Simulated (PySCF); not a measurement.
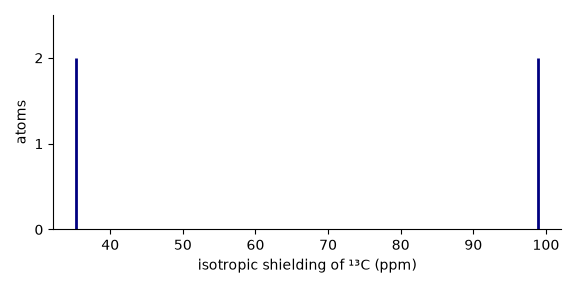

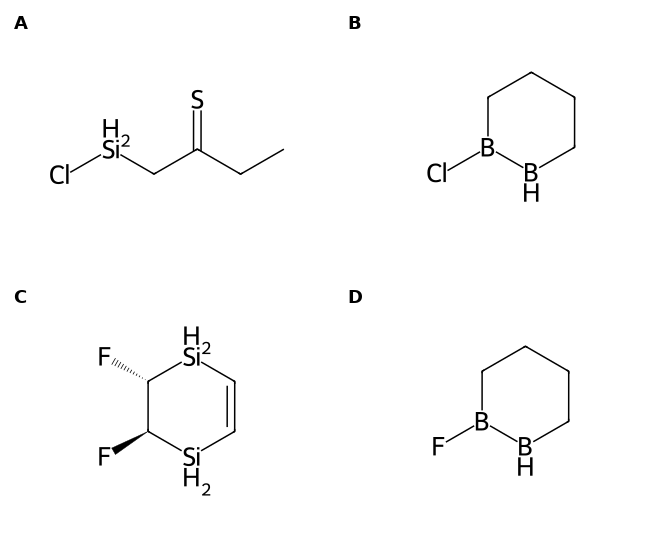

The sticks are computed shieldings of one of the molecules, for one fixed geometry (GFN2-xTB) with near-equal lines merged to their mean. Low shielding means a high chemical shift. Method: GIAO PBE0/pcSseg-1 NMR shielding, non-relativistic, gas phase (PySCF 2.14.0).

Which molecule gives this pattern?

C, `F[C@@H]1[SiH2]C=C[SiH2][C@H]1F`. Its 4 C atoms give lines at 35.3 (2 atoms), 98.9 (2 atoms) ppm.

The geometry is semi-empirical. Around B, Si such bond lengths and angles can be off by a tenth of an ångström or more and by several degrees, and values that hang on the shape move with them.

Timing: 4 timed runs behind this (PBE0/pcSseg-1 NMR shielding; inputs of 16 atoms) took 36 to 58 s of wall time each, on one thread of Arm Neoverse N1. The hosts were shared with other jobs.
